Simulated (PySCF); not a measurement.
Consider C10H10Cl4N2Si.

Input

```
{"job": {"kind": "nmr", "xc": "PBE0", "basis": "pcSseg-1"}, "charge": 0, "multiplicity": 1}
Si    -0.004851    -0.001746     0.000621
N     -0.012141    -0.002875     2.006036
C      0.843163     0.776017     2.680790
C      0.866910     0.801345     4.067428
C     -0.022982    -0.004526     4.771827
C     -0.907259    -0.809470     4.059473
C     -0.872847    -0.782492     2.673132
H      1.514174     1.383392     2.072477
H      1.579645     1.449547     4.578828
H     -0.027352    -0.005143     5.864427
H     -1.623821    -1.458507     4.564492
H     -1.538958    -1.389091     2.058803
N      0.001668    -0.000759    -2.004743
C     -0.770354     0.862691    -2.677171
C     -0.791894     0.892827    -4.063711
C      0.010500     0.001603    -4.770254
C      0.808280    -0.890885    -4.060166
C      0.777992    -0.863009    -2.673700
H     -1.375649     1.533895    -2.067136
H     -1.435056     1.611408    -4.573369
H      0.013952     0.002545    -5.862853
H      1.454548    -1.608760    -4.566924
H      1.379261    -1.535521    -2.061113
Cl     2.178794    -0.102068     0.005874
Cl    -2.188436     0.098024    -0.009391
Cl     0.094909     2.182563     0.005301
Cl    -0.104769    -2.186585     0.001440
```

Command:

```sh
OMP_NUM_THREADS=2 python probes_run.py task.json out
```

Geometry: PBE0-D3(BJ)/def2-SVP.

Level of theory: PBE0/pcSseg-1, SCF density, gas phase, non-relativistic in PySCF.

> What will maps of the electron density and electron localisation function show?

C–N (1.34 Å): the density is about 2.4 e/Å³ at the midpoint; the ELF peaks at about 0.90 between the atoms: localised, covalent bonding.
C–C (1.39 Å): the density is about 2.1 e/Å³ at the midpoint; the ELF peaks at about 0.95 between the atoms (localised, covalent bonding).
Si–N (2.01 Å): ρ is about 0.65 e/Å³ halfway; the ELF peaks at about 0.95 between the atoms; a shared but strongly polarised pair.
C–H (1.09 Å): ρ at the midpoint is about 2.1 e/Å³; the ELF climbs to about 1 towards the hydrogen, as it does in any bond to H: a covalent bond by its length.

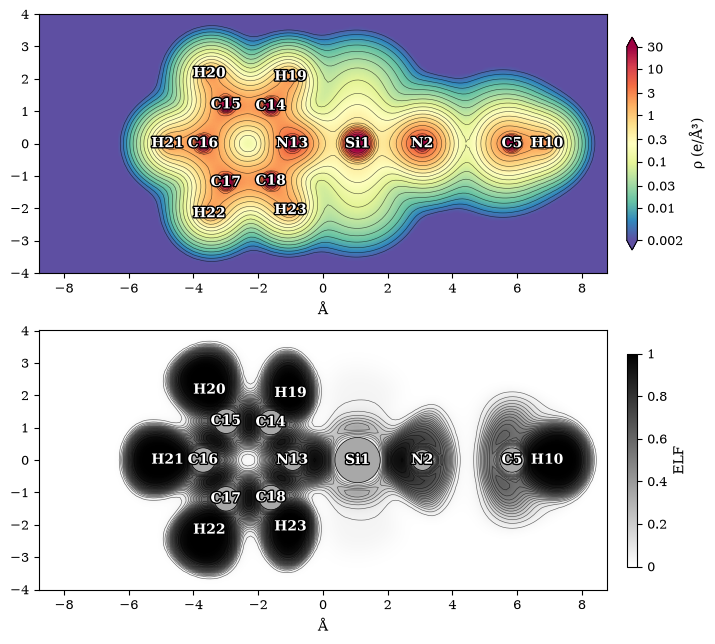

Computed electron density and electron localisation function on the plane of atoms C15, C16 and H21, in this order. Grey discs cover the atomic cores in the ELF map. 

Time and hardware: the PBE0/pcSseg-1 NMR shielding run behind this (27 atoms in its input) took 2.1 min on 2 threads of Intel Xeon 6975P-C, with a peak memory of 3.3 GiB. The host was shared, so the time is rough.
